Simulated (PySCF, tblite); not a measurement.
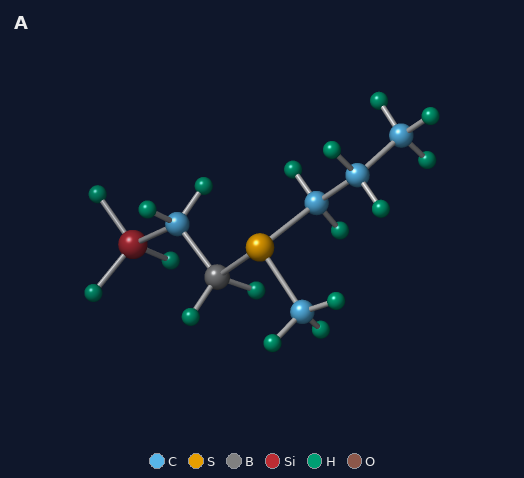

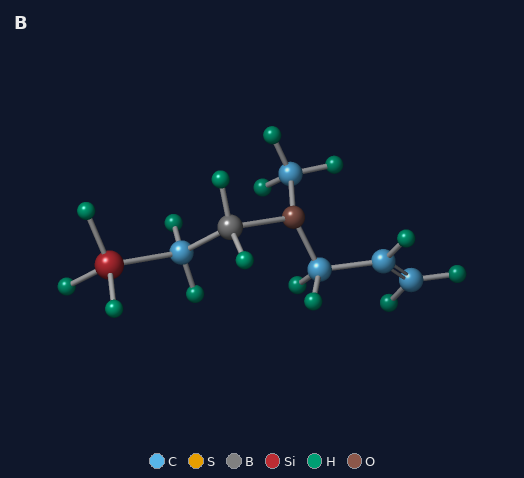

Two related species, optimised with GFN2-xTB; properties computed with PySCF 2.14.0. Both: charge 0, singlet.

What are A and B?

A is C5H17BSSi (CCC[S@+](C)[BH2-]C[SiH3]), B is C5H15BOSi (C=CC[O+](C)[BH2-]C[SiH3]).

Compare them. With PBE0/pcSseg-1: dipole moment (D), HOMO–LUMO gap (eV), HOMO energy (Kohn–Sham orbital) (eV), shielding of Si (ppm), Hirshfeld charge of Si (e), IAO charge of Si (e). With GFN2-xTB: mean Si–C length (Å), mean Si–H length (Å).

```
                            quantity      A      B
                   dipole moment (D)   5.87   5.72
                  HOMO–LUMO gap (eV)   7.95   7.14
HOMO energy (Kohn–Sham orbital) (eV)  −7.63  −7.75
               shielding of Si (ppm)  422.0  426.1
          Hirshfeld charge of Si (e)   0.30   0.31
                IAO charge of Si (e)   0.62   0.62
                mean Si–C length (Å)  1.892  1.891
                mean Si–H length (Å)  1.468  1.468
```

Each is one conformer, and GFN2-xTB frequency runs at these geometries show minima.

The geometry is semi-empirical. Around B, Si such bond lengths and angles can be off by a tenth of an ångström or more and by several degrees, and values that hang on the shape move with them.

Wall-clock times with 23 to 25 atoms in the input: PBE0/pcSseg-1 NMR shielding in PySCF (2 runs), 83 s to 1.7 min each. They ran on one thread of Arm Neoverse N1. The hosts were shared, so the times are rough.
